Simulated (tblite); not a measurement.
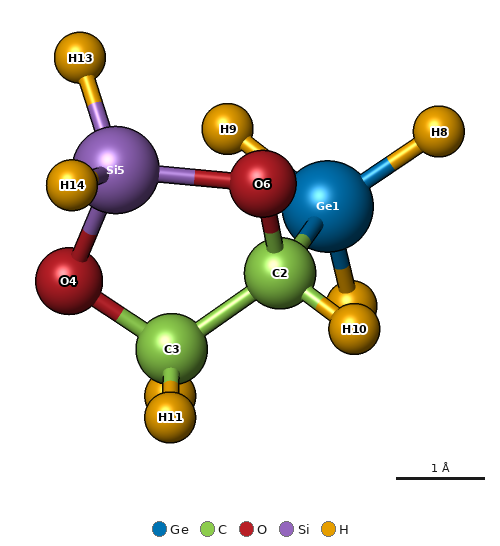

Figure 1. The input geometry (ball-and-stick view, seen at a tilt; atoms are numbered from 1 in the order of the input). Sticks mark near contacts. Bond lengths as drawn: C–C 1.53 Å, C–Ge 1.97 Å, C–H 1.11 to 1.12 Å, C–O 1.40 to 1.42 Å, Ge–H 1.55 Å, H–Si 1.46 to 1.47 Å and O–Si 1.70 to 1.71 Å.

Geometry relaxation, with input and output: C2H8GeO2Si

C2H8GeO2Si, computed with GFN2-xTB geometry optimisation, gas phase (tblite 0.8.0).

The input
```
{"job": {"xc": "GFN2-xTB", "basis": "xTB", "kind": "relax"}, "charge": 0, "multiplicity": 1}
Ge     1.791100    -0.633000    -0.386300
C      0.120400    -0.527800     0.645200
C     -1.104300    -0.699500    -0.248100
O     -1.507700     0.545400    -0.794200
Si    -0.972700     1.634200     0.407800
O      0.073300     0.684700     1.348200
H      1.858900    -1.996900    -1.110100
H      3.002300    -0.469900     0.570100
H      1.801000     0.506900    -1.434000
H      0.143500    -1.365800     1.394600
H     -1.958700    -1.119800     0.340500
H     -0.910100    -1.411200    -1.076600
H     -0.237300     2.743200    -0.215400
H     -2.100400     2.109100     1.205900
```

The first line tells a small driver script what to run in tblite; the rest is the geometry in Å.

Hardware: 1 CPU thread, shared host.

Launched with:
```bash
OMP_NUM_THREADS=1 python <driver script> task.json out
```

The program's output
```
step      E/eV     max force
  0    -550.25653    2.597
  1    -550.46063    1.666
  2    -550.59398    0.855
  3    -550.61739    0.328
  4    -550.63347    0.256
  5    -550.63904    0.211
  6    -550.64500    0.185
  7    -550.64763    0.150
  8    -550.65040    0.173
  9    -550.65271    0.148
 10    -550.65470    0.098
 11    -550.65596    0.088
 12    -550.65698    0.096
 13    -550.65790    0.104
 14    -550.65865    0.078
 15    -550.65926    0.059
 16    -550.65987    0.068
 17    -550.66055    0.074
 18    -550.66123    0.073
 19    -550.66181    0.069
 20    -550.66237    0.076
 21    -550.66306    0.093
 22    -550.66398    0.093
 23    -550.66494    0.086
 24    -550.66574    0.075
 25    -550.66643    0.069
 26    -550.66709    0.069
 27    -550.66764    0.055
 28    -550.66798    0.037
 29    -550.66798    0.037
 30    -550.66810    0.034
 31    -550.66841    0.034
 32    -550.66851    0.035
 33    -550.66879    0.038
 34    -550.66896    0.037
 35    -550.66914    0.037
 36    -550.66927    0.027
 37    -550.66937    0.032
 38    -550.66944    0.035
 39    -550.66952    0.029
 40    -550.66960    0.027
 41    -550.66967    0.024
 42    -550.66973    0.020
 43    -550.66978    0.018
 44    -550.66982    0.018
 45    -550.66986    0.018
 46    -550.66992    0.020
 47    -550.66998    0.023
 48    -550.67005    0.025
 49    -550.67012    0.023
 50    -550.67018    0.020
 51    -550.67024    0.018
 52    -550.67029    0.020
 53    -550.67034    0.023
 54    -550.67039    0.021
 55    -550.67045    0.027
 56    -550.67052    0.022
 57    -550.67057    0.025
 58    -550.67062    0.022
 59    -550.67067    0.018
 60    -550.67071    0.020
 61    -550.67074    0.016
 62    -550.67078    0.015
 63    -550.67081    0.017
 64    -550.67085    0.017
 65    -550.67088    0.019
 66    -550.67091    0.016
 67    -550.67094    0.013
 68    -550.67096    0.013
 69    -550.67098    0.011
 70    -550.67100    0.013
 71    -550.67102    0.012
 72    -550.67104    0.016
 73    -550.67106    0.015
 74    -550.67109    0.012
 75    -550.67110    0.007
 76    -550.67111    0.006
 77    -550.67111    0.006
 78    -550.67112    0.009
 79    -550.67113    0.012
 80    -550.67114    0.011
 81    -550.67116    0.009
 82    -550.67117    0.010
 83    -550.67119    0.012
 84    -550.67120    0.010
 85    -550.67122    0.010
 86    -550.67123    0.010
 87    -550.67124    0.010
 88    -550.67126    0.013
 89    -550.67128    0.012
 90    -550.67130    0.010
 91    -550.67132    0.008
 92    -550.67132    0.008
 93    -550.67134    0.008
 94    -550.67135    0.008
 95    -550.67136    0.007
 96    -550.67137    0.007
 97    -550.67137    0.005
 98    -550.67138    0.006
 99    -550.67138    0.004
100    -550.67138    0.003
```

Trajectory as extended XYZ (Å, eV, eV/Å), 12 frames, from step=0 to step=100
```
14
Properties=species:S:1:pos:R:3:forces:R:3 step=0 energy=-550.25653
Ge    1.7911   -0.6330   -0.3863    0.6340   0.2490  -0.3810
C     0.1204   -0.5278    0.6452    0.2110  -1.2590   0.5320
C    -1.1043   -0.6995   -0.2481   -0.8220  -0.5600  -0.2660
O    -1.5077    0.5454   -0.7942    1.3980   0.4500   2.1420
Si   -0.9727    1.6342    0.4078    0.1330   0.0860  -0.2940
O     0.0733    0.6847    1.3482   -1.6250   0.7490  -1.5420
H     1.8589   -1.9969   -1.1101    0.0630   0.4870   0.2310
H     3.0023   -0.4699    0.5701   -0.4870  -0.0730  -0.5040
H     1.8010    0.5069   -1.4340    0.1350  -0.5230   0.4020
H     0.1435   -1.3658    1.3946   -0.1470   0.4970  -0.3560
H    -1.9587   -1.1198    0.3405    0.4280   0.2690  -0.2630
H    -0.9101   -1.4112   -1.0766    0.0150   0.3110   0.2520
H    -0.2373    2.7432   -0.2154   -0.0640  -0.4000   0.0020
H    -2.1004    2.1091    1.2059    0.1290  -0.2800   0.0450
14
Properties=species:S:1:pos:R:3:forces:R:3 step=9 energy=-550.65271
Ge    1.7920   -0.6232   -0.3888    0.0230  -0.0200   0.0040
C     0.1107   -0.5729    0.6574    0.0060   0.0710  -0.0540
C    -1.1169   -0.7262   -0.2478    0.0730   0.0370   0.0640
O    -1.4309    0.5566   -0.7073   -0.0500  -0.0030   0.0130
Si   -0.9755    1.6750    0.4046   -0.0400   0.0810   0.0340
O    -0.0075    0.6861    1.2835   -0.0330  -0.0630  -0.0060
H     1.8938   -1.9412   -1.0959    0.0350  -0.0140  -0.0200
H     2.9741   -0.4727    0.5084    0.0450   0.0200   0.0140
H     1.8344    0.4615   -1.4102    0.0030   0.0140  -0.0150
H     0.1278   -1.3446    1.4330   -0.0630   0.0020   0.0330
H    -1.9564   -1.1259    0.3320   -0.0800  -0.0070  -0.0500
H    -0.9268   -1.3822   -1.1037    0.0040   0.0330   0.0260
H    -0.2203    2.7267   -0.2637   -0.0620  -0.1080  -0.0130
H    -2.0992    2.0825    1.2463    0.1380  -0.0430  -0.0310
14
Properties=species:S:1:pos:R:3:forces:R:3 step=18 energy=-550.66123
Ge    1.7992   -0.6259   -0.3796   -0.0460  -0.0210   0.0210
C     0.1001   -0.5731    0.6600    0.0320   0.0200  -0.0220
C    -1.1262   -0.7221   -0.2490    0.0520   0.0160   0.0200
O    -1.4551    0.5605   -0.6935   -0.0100   0.0070  -0.0080
Si   -0.9757    1.6762    0.4089   -0.0190   0.0370   0.0060
O    -0.0119    0.6831    1.2869    0.0000  -0.0190  -0.0340
H     1.9243   -1.9382   -1.1005    0.0080   0.0060   0.0230
H     2.9925   -0.4589    0.5062   -0.0250   0.0060   0.0130
H     1.8398    0.4560   -1.4080   -0.0140   0.0070   0.0100
H     0.0991   -1.3412    1.4399    0.0070  -0.0220  -0.0020
H    -1.9765   -1.1317    0.3098    0.0230  -0.0550  -0.0080
H    -0.9161   -1.3655   -1.1092   -0.0420   0.0190  -0.0140
H    -0.2297    2.6956   -0.3113   -0.0330  -0.0200   0.0140
H    -2.0645    2.0849    1.2873    0.0680   0.0190  -0.0190
14
Properties=species:S:1:pos:R:3:forces:R:3 step=27 energy=-550.66764
Ge    1.8028   -0.6321   -0.3685   -0.0490  -0.0170   0.0180
C     0.0971   -0.5805    0.6466    0.0140  -0.0030  -0.0120
C    -1.1334   -0.7267   -0.2610    0.0250   0.0120   0.0170
O    -1.5026    0.5576   -0.6635   -0.0360   0.0160   0.0250
Si   -0.9709    1.6770    0.4088   -0.0100   0.0450   0.0120
O     0.0004    0.6787    1.2708   -0.0040  -0.0250  -0.0450
H     1.9595   -1.9448   -1.0777    0.0110  -0.0040  -0.0060
H     2.9748   -0.4350    0.5342    0.0080   0.0070   0.0260
H     1.8180    0.4547   -1.3879    0.0190   0.0160  -0.0430
H     0.0828   -1.3472    1.4275    0.0190  -0.0150   0.0260
H    -1.9635   -1.1844    0.2901   -0.0190  -0.0130  -0.0120
H    -0.9209   -1.3325   -1.1479    0.0070   0.0020   0.0060
H    -0.2566    2.6787   -0.3663    0.0100  -0.0100   0.0150
H    -1.9882    2.1360    1.3426    0.0060  -0.0100  -0.0260
14
Properties=species:S:1:pos:R:3:forces:R:3 step=36 energy=-550.66927
Ge    1.8008   -0.6326   -0.3709   -0.0180  -0.0140   0.0070
C     0.0951   -0.5810    0.6457    0.0120   0.0030  -0.0170
C    -1.1387   -0.7270   -0.2581    0.0130   0.0000   0.0020
O    -1.5218    0.5576   -0.6489    0.0000  -0.0020   0.0080
Si   -0.9711    1.6803    0.4102   -0.0020   0.0010   0.0060
O     0.0066    0.6811    1.2643   -0.0170  -0.0170  -0.0030
H     1.9690   -1.9452   -1.0786    0.0060  -0.0110   0.0030
H     2.9649   -0.4306    0.5426    0.0030   0.0060   0.0090
H     1.8285    0.4481   -1.3996    0.0030   0.0060  -0.0120
H     0.0892   -1.3467    1.4298   -0.0090   0.0240  -0.0090
H    -1.9687   -1.1972    0.2836    0.0190  -0.0090   0.0090
H    -0.9179   -1.3238   -1.1495   -0.0130   0.0120  -0.0080
H    -0.2467    2.6764   -0.3628   -0.0020  -0.0080   0.0060
H    -1.9899    2.1400    1.3401    0.0050   0.0080  -0.0020
14
Properties=species:S:1:pos:R:3:forces:R:3 step=45 energy=-550.66986
Ge    1.8022   -0.6344   -0.3736   -0.0080   0.0010   0.0110
C     0.0963   -0.5790    0.6415   -0.0070  -0.0010  -0.0120
C    -1.1395   -0.7265   -0.2596    0.0010  -0.0030   0.0050
O    -1.5347    0.5576   -0.6404    0.0040  -0.0060   0.0150
Si   -0.9745    1.6811    0.4128    0.0020   0.0000   0.0020
O     0.0050    0.6811    1.2631   -0.0020  -0.0070  -0.0090
H     1.9755   -1.9506   -1.0742    0.0010  -0.0020   0.0100
H     2.9587   -0.4259    0.5480    0.0120   0.0030   0.0010
H     1.8361    0.4416   -1.4083   -0.0010  -0.0020  -0.0030
H     0.0897   -1.3432    1.4270    0.0020   0.0060  -0.0170
H    -1.9602   -1.2079    0.2864   -0.0060   0.0020  -0.0100
H    -0.9225   -1.3149   -1.1577    0.0040   0.0090   0.0070
H    -0.2414    2.6724   -0.3582   -0.0080  -0.0010  -0.0040
H    -1.9913    2.1482    1.3408    0.0080   0.0030   0.0040
14
Properties=species:S:1:pos:R:3:forces:R:3 step=54 energy=-550.67039
Ge    1.8070   -0.6345   -0.3718   -0.0180   0.0000   0.0060
C     0.0958   -0.5779    0.6339   -0.0130  -0.0020   0.0080
C    -1.1439   -0.7247   -0.2631    0.0100  -0.0080   0.0020
O    -1.5546    0.5593   -0.6266    0.0150  -0.0110   0.0100
Si   -0.9774    1.6822    0.4178   -0.0030   0.0040  -0.0030
O     0.0047    0.6791    1.2611    0.0000   0.0050  -0.0080
H     1.9837   -1.9598   -1.0530    0.0060  -0.0060  -0.0050
H     2.9610   -0.4159    0.5517   -0.0050   0.0050  -0.0020
H     1.8428    0.4298   -1.4185    0.0030  -0.0030  -0.0060
H     0.0914   -1.3457    1.4156   -0.0040   0.0010   0.0050
H    -1.9582   -1.2213    0.2792    0.0070   0.0080  -0.0070
H    -0.9240   -1.3008   -1.1683    0.0010   0.0090  -0.0070
H    -0.2481    2.6687   -0.3632    0.0000   0.0020  -0.0050
H    -1.9810    2.1610    1.3530    0.0020  -0.0040   0.0120
14
Properties=species:S:1:pos:R:3:forces:R:3 step=63 energy=-550.67081
Ge    1.8062   -0.6384   -0.3705   -0.0010   0.0030   0.0040
C     0.0937   -0.5780    0.6323   -0.0110   0.0030   0.0020
C    -1.1451   -0.7231   -0.2671    0.0040   0.0010  -0.0030
O    -1.5662    0.5613   -0.6159   -0.0020  -0.0030   0.0090
Si   -0.9793    1.6844    0.4221    0.0010  -0.0010  -0.0010
O     0.0069    0.6796    1.2581    0.0060   0.0060  -0.0020
H     1.9951   -1.9689   -1.0367    0.0020  -0.0150  -0.0070
H     2.9554   -0.4013    0.5529    0.0060   0.0020   0.0110
H     1.8469    0.4127   -1.4303   -0.0130   0.0010  -0.0050
H     0.0861   -1.3443    1.4157   -0.0010   0.0020  -0.0040
H    -1.9563   -1.2337    0.2669    0.0090   0.0080  -0.0090
H    -0.9194   -1.2833   -1.1810   -0.0010  -0.0050   0.0020
H    -0.2579    2.6668   -0.3721   -0.0010   0.0030   0.0060
H    -1.9669    2.1658    1.3733    0.0000  -0.0040  -0.0030
14
Properties=species:S:1:pos:R:3:forces:R:3 step=72 energy=-550.67104
Ge    1.8080   -0.6439   -0.3691   -0.0080   0.0060   0.0030
C     0.0945   -0.5776    0.6307   -0.0160  -0.0010   0.0010
C    -1.1436   -0.7211   -0.2706   -0.0050   0.0030  -0.0030
O    -1.5728    0.5631   -0.6093    0.0040   0.0020  -0.0010
Si   -0.9795    1.6864    0.4248    0.0020  -0.0040   0.0010
O     0.0140    0.6824    1.2528    0.0040   0.0020  -0.0020
H     2.0024   -1.9782   -1.0277    0.0040  -0.0070   0.0030
H     2.9526   -0.3918    0.5571    0.0040   0.0000  -0.0070
H     1.8362    0.3993   -1.4378    0.0010  -0.0030   0.0010
H     0.0807   -1.3413    1.4163    0.0060   0.0010   0.0010
H    -1.9532   -1.2398    0.2575    0.0080   0.0000   0.0010
H    -0.9143   -1.2739   -1.1884    0.0000   0.0040   0.0010
H    -0.2640    2.6713   -0.3720   -0.0040  -0.0010   0.0080
H    -1.9617    2.1646    1.3835    0.0000  -0.0020  -0.0070
14
Properties=species:S:1:pos:R:3:forces:R:3 step=81 energy=-550.67116
Ge    1.8079   -0.6484   -0.3687    0.0020   0.0060   0.0010
C     0.0943   -0.5771    0.6299   -0.0080  -0.0040  -0.0020
C    -1.1433   -0.7188   -0.2730   -0.0040   0.0010  -0.0020
O    -1.5767    0.5653   -0.6055    0.0060   0.0030  -0.0020
Si   -0.9801    1.6872    0.4276    0.0000   0.0030   0.0030
O     0.0184    0.6841    1.2502   -0.0030  -0.0030  -0.0020
H     2.0098   -1.9872   -1.0159   -0.0030  -0.0040  -0.0010
H     2.9533   -0.3848    0.5524    0.0060   0.0020   0.0030
H     1.8315    0.3881   -1.4436    0.0010  -0.0030  -0.0070
H     0.0781   -1.3395    1.4166    0.0020   0.0000   0.0020
H    -1.9512   -1.2431    0.2517    0.0030  -0.0020   0.0010
H    -0.9120   -1.2653   -1.1941    0.0020  -0.0020   0.0030
H    -0.2685    2.6762   -0.3666    0.0030   0.0020  -0.0020
H    -1.9621    2.1629    1.3869   -0.0070   0.0000   0.0050
14
Properties=species:S:1:pos:R:3:forces:R:3 step=90 energy=-550.67130
Ge    1.8096   -0.6514   -0.3681   -0.0040   0.0060  -0.0020
C     0.0946   -0.5750    0.6302   -0.0040  -0.0040  -0.0040
C    -1.1412   -0.7150   -0.2760    0.0020  -0.0010  -0.0010
O    -1.5725    0.5701   -0.6075   -0.0040  -0.0050  -0.0010
Si   -0.9832    1.6892    0.4328    0.0030  -0.0060  -0.0010
O     0.0178    0.6855    1.2514    0.0020  -0.0070   0.0040
H     2.0115   -1.9972   -1.0008   -0.0030  -0.0060   0.0030
H     2.9599   -0.3750    0.5443   -0.0070   0.0020   0.0010
H     1.8284    0.3685   -1.4594    0.0010   0.0010   0.0000
H     0.0756   -1.3382    1.4162    0.0050   0.0020  -0.0020
H    -1.9501   -1.2409    0.2460    0.0050   0.0090   0.0000
H    -0.9086   -1.2603   -1.1976    0.0060   0.0010   0.0040
H    -0.2720    2.6831   -0.3551    0.0040   0.0080  -0.0030
H    -1.9706    2.1559    1.3912   -0.0040   0.0010   0.0040
14
Properties=species:S:1:pos:R:3:forces:R:3 step=100 energy=-550.67138
Ge    1.8090   -0.6520   -0.3698    0.0010   0.0020   0.0000
C     0.0955   -0.5739    0.6296   -0.0020  -0.0020  -0.0010
C    -1.1391   -0.7130   -0.2776   -0.0010   0.0000  -0.0010
O    -1.5692    0.5725   -0.6096    0.0010  -0.0010   0.0010
Si   -0.9838    1.6896    0.4353    0.0010  -0.0010   0.0010
O     0.0171    0.6852    1.2534    0.0010  -0.0010  -0.0010
H     2.0094   -2.0043   -0.9896    0.0010   0.0000   0.0000
H     2.9580   -0.3679    0.5413   -0.0010   0.0020   0.0000
H     1.8270    0.3587   -1.4697    0.0000  -0.0010   0.0010
H     0.0775   -1.3386    1.4141    0.0000   0.0000   0.0000
H    -1.9490   -1.2378    0.2436    0.0010   0.0020  -0.0010
H    -0.9047   -1.2582   -1.1987   -0.0020  -0.0010   0.0010
H    -0.2737    2.6882   -0.3480    0.0010   0.0000   0.0000
H    -1.9745    2.1510    1.3934    0.0000   0.0010   0.0000
```

Results in brief

```json
{"quantity": "outcome", "value": "converged"}
{"quantity": "total energy", "value": "−550.6714 eV"}
{"quantity": "wall time", "value": "0.59 s"}
{"quantity": "peak memory", "value": "0.84 GiB"}
```

Hardware used: one thread of Arm Neoverse V1. The machine was shared with other jobs.
